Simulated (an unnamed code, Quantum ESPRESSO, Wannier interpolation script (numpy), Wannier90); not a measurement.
# Do two codes agree on the Hall response of free-standing square Ru monolayer, spacing 2.74 A?, part 2 of 2

The same cell of free-standing square Ru monolayer, spacing 2.74 A goes through two programs. Which numbers are robust?

unnamed code, and Quantum ESPRESSO with Wannier90; PBEsol, plane waves, spinors with spin–orbit coupling; Wannier interpolation.

So far, Hall conductivity along the spin axis (e²/h): step 4 (sums over the zone) -0.331.

## 8. Wannier90

Level of this step: PBEsol plane-wave DFT on spinors with spin-orbit coupling, PseudoDojo norm-conserving fully relativistic potentials; Wannier functions (Wannier90).

The subspace is chosen for smoothness across the zone with the frozen states kept; with no localisation steps the functions are the projections of the trial orbitals on that subspace.

The input, w.win:

```
num_wann = 18
num_bands = 81
exclude_bands = 1-8
dis_win_max = 26.54
dis_froz_max = 1.77
dis_num_iter = 100
dis_conv_tol = 1e-7
dis_mix_ratio = 0.8
num_iter = 0
conv_tol = 1e-6
conv_window = 4
num_print_cycles = 50
guiding_centres = true
spinors = true
spn_formatted = true
write_u_matrices = true
begin projections
f=0.000000,0.000000,0.500000:s;p;d
end projections
begin unit_cell_cart
ang
 2.74000000 0.00000000 0.00000000
 0.00000000 2.74000000 0.00000000
 0.00000000 0.00000000 14.00000000
end unit_cell_cart
begin atoms_frac
Ru 0.00000000 0.00000000 0.50000000
end atoms_frac
mp_grid = 5 5 1
begin kpoints
 0.0000000000 0.0000000000 0.0000000000
 0.0000000000 0.2000000000 0.0000000000
 0.0000000000 0.4000000000 0.0000000000
 ... (the rest of the uniform mesh)
end kpoints
```

Started as:

```sh
OMP_NUM_THREADS=1 mpirun -n 2 wannier90.x w > wannier90.out
```

Output:

```text
[excerpt: banners, tables of k-points and intermediate centres left out]
                                    SYSTEM
                                    ------
                              Lattice Vectors (Ang)
                    a_1     2.740000   0.000000   0.000000
                    a_2     0.000000   2.740000   0.000000
                    a_3     0.000000   0.000000  14.000000
                   Unit Cell Volume:     105.10640  (Ang^3)
                        Reciprocal-Space Vectors (Ang^-1)
                    b_1     2.293133   0.000000   0.000000
[...]
 All done: wannier90 exiting
```

Hardware: 2 MPI ranks of Arm Neoverse V1, shared host.

Wannier90's subspace iteration was stopped at its cap, which is common practice; the check of the interpolation is the first test of the model.

Read from the output:

```
gauge-invariant spread : 18.83 Å²
diagonal spread        : 9.74e-4 Å²
off-diagonal spread    : 11.30 Å²
total spread           : 30.13 Å²
```

Interpolated by postw90 (geninterp) along a path through the zone, the model misses the run's bands near the Fermi energy by 26 meV r.m.s. (150 meV at most).

## 9. Berry-phase sums

The same sums are made on Wannier90's model.

A script takes Wannier90's subspace and gauge as they are, with no iterations of its own, and reads the exact spin matrices. Pairs of states closer than 0.02 eV are damped in the spin and orbital sums (the key broadening serves the optics alone). Meshes are rounded to multiples of the Wannier mesh, and the results are averaged over the point group, which imposes its zeros and equalities. The key l_leaves_out drops the listed p shells from the orbital operator. The cell holds 14.0 Å along the normal, vacuum included. Logs give S/cm of that cell; tables and results give the sheet's conductance, and components with a current or field along the normal have no meaning. The axis is that of the majority spin, which the programs print as a positive magnetization.

The input, berry.in:

```
seed = w
model = wannier90
reduce_mesh = true
fermi_energy = -1.23269
temperature = 300
threads = 2
electrons = 8
moments = -0.000 0.000 1.786
meshes = 60 60 1  125 125 1  190 190 1
outer_window = -5.9 26.54
frozen_window = -5.9 1.77
l_leaves_out = 2  # p shells of the metals
broadening = 0.2
plane = -0.5 -0.5 -0.0  1 0 0  0 1 0
plane_points = 61
node_window = 0.2
node_mesh = 14
```

Started as:

```sh
python berry.py berry.in
```

Output:

```text
Wannier interpolation of Berry-phase quantities

 bands 81, functions 18, k-points 25 (5 5 1), neighbours 6
 states in the outer window: 65 to 80; frozen: 10 to 14
 subspace: Omega_I = 18.8316 A^2 [...]; least singular value of the projections 1.28e-01; [...]; share on the trial orbitals 0.9833
 total spread 30.1298 A^2
   n      centre (A)                     spread (A^2)
   1    0.0000    0.0000    7.0000     2.2831
   2    0.0000    0.0000    7.0000     2.3307
   3    0.0000    0.0000    7.0000     3.0343
   4    0.0000    0.0000    7.0000     2.6812
   5    0.0000    0.0000    7.0000     2.6839
   6    0.0000    0.0000    7.0000     2.7517
[...]
sums are averaged over 16 operations of the point group (8 with time reversal)
 Fermi level of the model for 8 electrons at 300 K: -1.2910 eV (-58 meV from the typed one)
 model ready after 1 s

 anomalous Hall conductivity at the Fermi level (S/cm)
   mesh            T = 0: yz          zx          xy    |  T: yz          zx          xy       seconds   points summed
   60   60    1          0.0         0.0       -68.9  |         0.0         0.0       -75.7       1.1      3600
  125  125    1          0.0         0.0       -57.2  |         0.0         0.0       -72.9       0.7      2275
  190  190    1          0.0         0.0       -56.2  |         0.0         0.0       -68.6       1.5      5250
 mesh 60 60 1: spin Hall z:xy x:yz y:zx      10.7     -12.4      25.7; orbital     597.6    -363.9     -45.1; Nernst   0.000   0.000  -0.614
 mesh 125 125 1: spin Hall z:xy x:yz y:zx      11.3     -12.5      26.0; orbital     599.2    -363.6     -43.7; Nernst   0.000   0.000  -0.440
 mesh 190 190 1: spin Hall z:xy x:yz y:zx      12.2     -12.3      26.0; orbital     599.7    -363.3     -43.0; Nernst   0.000   0.000  -0.327
 largest part removed by the averaging on the shifted mesh 60 60 1 (noise of model and mesh): ahc 0, shc 4, ohc 7

 at the Fermi level, T = 300 K: states below 8.000, density of states 2.125 /eV a cell
 anomalous Nernst conductivity yz zx xy (A/(m K)):     0.000     0.000    -0.327
 plasma energies xx yy zz (eV):    4.216    4.216    0.000
 spin moment of the model (muB):    0.000    0.000    2.074
 orbital moment about the atoms (muB):   0.0000   0.0000   0.1147
 spin Hall conductivity ((hbar/e) S/cm); rows current, columns field
   x         0.0        0.0        0.0
             0.0        0.0      -12.3
             0.0      -26.0        0.0
   y         0.0        0.0       12.3
             0.0        0.0        0.0
            26.0        0.0        0.0
   z         0.0       12.2        0.0
           -12.2        0.0        0.0
             0.0        0.0        0.0
 orbital (atom-centred) Hall conductivity ((hbar/e) S/cm); rows current, columns field
   x         0.0        0.0        0.0
             0.0        0.0     -363.3
             0.0       43.0        0.0
   y         0.0        0.0      363.3
             0.0        0.0        0.0
           -43.0        0.0        0.0
   z         0.0      599.7        0.0
          -599.7        0.0        0.0
             0.0        0.0        0.0
[...]
curvature map on 61 x 61 points: largest |Omega| x y z (A^2)        0.0        0.0       12.8

 touching points of neighbouring bands within 0.2 eV: 21 found (0 s; the search isn't exhaustive)
    k (fractional)              lower band  E-EF (eV)  Chern number
   0.1555  -0.1301   0.0000        8      -0.037 line or unresolved
  -0.1301   0.1555   0.0000        8      -0.037 line or unresolved
   0.0824  -0.2027   0.0000        9       0.021 line or unresolved
  -0.2027   0.0824   0.0000        9       0.021 line or unresolved
   0.2861   0.3043   0.0000        8      -0.077 line or unresolved
   0.1798   0.1255   0.0000        9       0.013 line or unresolved
  -0.0536  -0.2117   0.0000        9       0.034 line or unresolved
  -0.2117  -0.0536   0.0000        9       0.034 line or unresolved
  -0.2761  -0.3299   0.0000        8      -0.052 line or unresolved
  -0.3299  -0.2761   0.0000        8      -0.052 line or unresolved
   0.0140   0.2164   0.0000        9       0.050 line or unresolved
   0.2164   0.0140   0.0000        9       0.050 line or unresolved
   0.3695  -0.2712   0.0000        8      -0.009 line or unresolved
  -0.2712   0.3695   0.0000        8      -0.009 line or unresolved
   0.1714   0.0835   0.0000        8      -0.061 line or unresolved
  -0.1121  -0.1643   0.0000        8      -0.046 line or unresolved
  -0.2701  -0.4755   0.0000        8       0.060 line or unresolved
  -0.4755  -0.2701   0.0000        8       0.060 line or unresolved
  -0.1523  -0.1596   0.0000        9       0.015 line or unresolved
  -0.1353   0.1732   0.0000        9       0.013 line or unresolved
   0.1732  -0.1353   0.0000        9       0.013 line or unresolved

 done after 5 s
```

Elapsed: 5.6 s, on 2 threads; peak memory 0.13 GiB; 9.1 s of CPU time.

Counting electrons on the dense mesh moves the Fermi energy by -58 meV from the typed one; the mesh and smearing of the self-consistent run and the miss of the model all enter. All sums of the script use the moved value.

The model follows the run's bands within 1.5 eV of the Fermi energy to 26 meV r.m.s. and 150 meV at worst, inside the 50 and 400 meV that were set as limits.

On the meshes from coarse to fine the Hall conductance at 300 K reads -0.274, -0.263 and -0.248 e²/h. The last step changes it by about 6 %, in the same direction as the step before and not much less, so it is still drifting.

On the meshes from coarse to fine the spin Hall component z:xy at 300 K reads 0.039, 0.041 and 0.044 (hbar/e) e²/h. The value is small, and the last step changes it by about 0.003.

## 10. Side by side

Potentials: norm-conserving in the unnamed code, norm-conserving in Quantum ESPRESSO (the same PseudoDojo files). Cutoffs 910 and 966 eV, self-consistent meshes 8×8×1 and 8×8×1, smearing 0.05 and 0.05 eV.

| quantity | unnamed code | Quantum ESPRESSO |
| --- | --- | --- |
| Hall conductivity, xy (e²/h) | -0.331 | -0.248 |
| spin Hall conductivity ((hbar/e) e²/h) | 0.018 | 0.044 |
| miss along the path near the Fermi energy, r.m.s. (eV) | 0.01810 | 0.0263 |

The runs together. The anomalous Hall conductivity by shift of the Fermi energy, zero at the neutral filling:

| shift of the Fermi energy (eV) | unnamed code (e²/h) | Quantum ESPRESSO (e²/h) |
| --- | --- | --- |
| -1.4 | -0.894 | -0.783 |
| -1.2 | -0.744 | -0.968 |
| -1.0 | -0.995 | -1.24 |
| -0.8 | -0.785 | -0.618 |
| -0.6 | -2.16 | -2.15 |
| -0.4 | -2.24 | -2.06 |
| -0.2 | -1.61 | -1.56 |
| 0.0 | -0.331 | -0.248 |
| 0.2 | 0.095 | 0.05 |
| 0.4 | 0.447 | 0.313 |
| 0.6 | 1.17 | 1.19 |
| 0.8 | 0.192 | 0.225 |
| 1.0 | 0.055 | -0.001 |
| 1.2 | 0.744 | 0.711 |
| 1.4 | 0.110 | 0.171 |

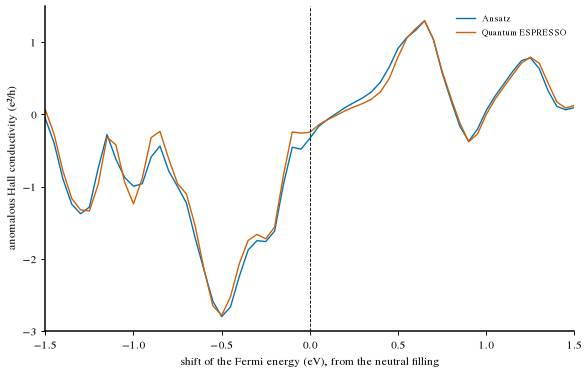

Anomalous Hall conductivity, plotted against shift of the Fermi energy.

## 11. By hand

The log gives -68.6 S/cm for a cell 14.00 Å high. A sheet's conductance is that value times the height: -68.6 S/cm × 14.00×10⁻⁸ cm = -0.960×10⁻⁵ S. One quantum is e²/h = 3.874×10⁻⁵ S, so the sheet carries -0.248 e²/h, whatever the vacuum.

## 12. What came out

```
Hall conductivity, xy, unnamed           : -0.331 e²/h
Hall conductivity, xy, Quantum ESPRESSO  : -0.248 e²/h
spin Hall conductivity, unnamed          : 0.018 (hbar/e) e²/h
spin Hall conductivity, Quantum ESPRESSO : 0.044 (hbar/e) e²/h
```

The Hall conductivities, -0.331 and -0.248, differ by 25 % of the larger, more than the last mesh step of either sum. The cause can lie in the models or in the self-consistent states themselves; these runs don't tell which. At the Fermi energy the spin Hall values are small in both programs, 0.018 and 0.044. A shift of the Fermi energy by ±0.1 eV moves the largest component of the unnamed-code model between -0.481 and -0.069 e²/h, so doping, disorder or another functional can change it much. Over the scan the two curves (xy) lie furthest apart at a shift of -0.90 eV (-0.591 against -0.321), which is 9.6 % of the larger curve's peak. Both models are summed by one script on like meshes, so this tests the states and the Wannier functions, not the sum. The spin operators differ too: projected for the unnamed code, exact for Quantum ESPRESSO. The self-consistent runs give net moments of 2.03 and 2.04 μB a cell. In the results only the spin Hall component with the spin along the moments is given; where spin–orbit splittings are small, it also hangs on the damping of close pairs (0.02 eV here). Only the intrinsic part is computed; wherever there are carriers, scattering adds side-jump and skew parts of either sign. The typed magnetic state was kept; it was not shown to be the lowest, and a real sample may order otherwise. The atoms were not relaxed.

[Logs and program files are shortened in this print: banners, set-up blocks, solver, clock and traceback lines can be left out without a mark of their own.]

[Logs are printed without paths, hosts, clocks, repeated set-up lines and the standing remarks that a program may print on its own settings, such as how far it seeks lower states.]

[Hosts, paths, dates, database ids (printed as entryN), source tags and the programs' standing remarks are cut or masked in the printed files.]

[Where a cell is said to come from a database of computed structures, the database is the Materials Project.]

[Lattice constants of own cells that a recipe calls measured were typed without a cited source.]

[This study's Quantum ESPRESSO runs used version 7.5.]
